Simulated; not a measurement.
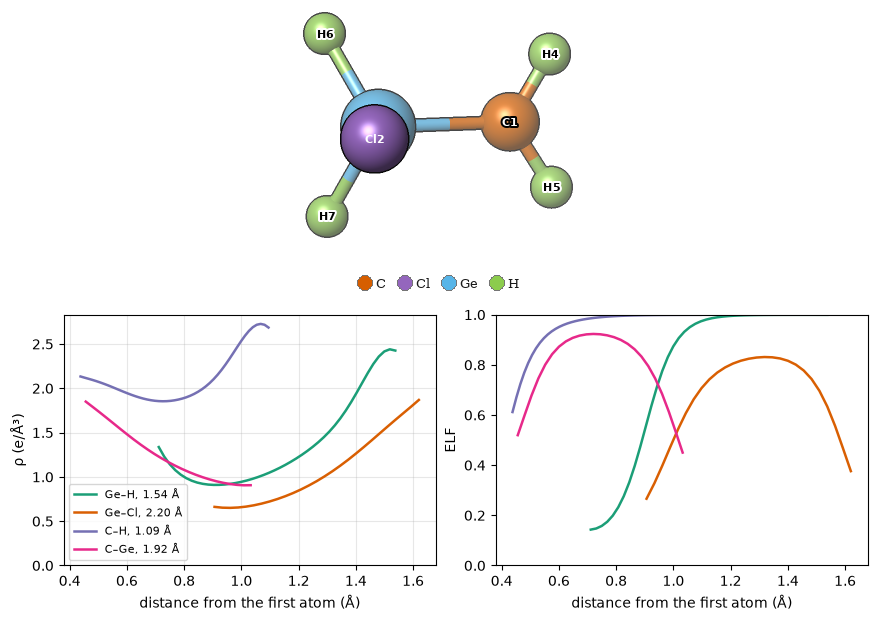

Figure. CH₄ClGe (SMILES [CH2][GeH2][Cl]) (doublet). Total electron density and ELF along straight lines between neighbouring atoms. The curves leave out the atomic cores. The structure is drawn too.

Geometry: B3LYP-D3(BJ)/def2-SVP.

Theory: isolated molecule in a Gaussian basis; Kohn-Sham density functional theory, functional PBE0.

```xyz
7

C    -0.3204    0.0368   -1.1345
Cl   -1.1580   -1.1442    1.8783
Ge   -0.9035    0.6233    0.5990
H     0.7388   -0.1222   -1.3607
H    -1.0336   -0.2614   -1.9095
H     0.1553    1.5026    1.2852
H    -2.2785    1.3086    0.5320
```

What can be read from the curves?

Ge–H (1.54 Å): ρ is about 1.1 e/Å³ halfway; the ELF climbs to about 1 towards the hydrogen.
Ge–Cl (2.20 Å): ρ at the midpoint is about 0.72 e/Å³; the ELF peaks at about 0.85 in the valence shell of Cl, 0.9 Å from its nucleus, and is about 0.70 at the midpoint.
C–H (1.09 Å): the density is about 2 e/Å³ at the midpoint; the ELF climbs to about 1 towards the hydrogen (a covalent bond by its length).
C–Ge (1.92 Å): ρ is about 0.92 e/Å³ halfway; the ELF peaks at about 0.90 in the valence shell of C, 0.7 Å from its nucleus, and is about 0.70 at the midpoint.

Run time: the run behind this (7 atoms in its input) took 29 s on one thread of Intel Xeon at 2.5 GHz (Skylake/Cascade Lake). Launch command: `dft run input.yaml --threads 1 --pin off --max-ram 2610MiB --events-out events.jsonl --progress --plain --runs-dir runs`. The host was shared, and the program was a development build.
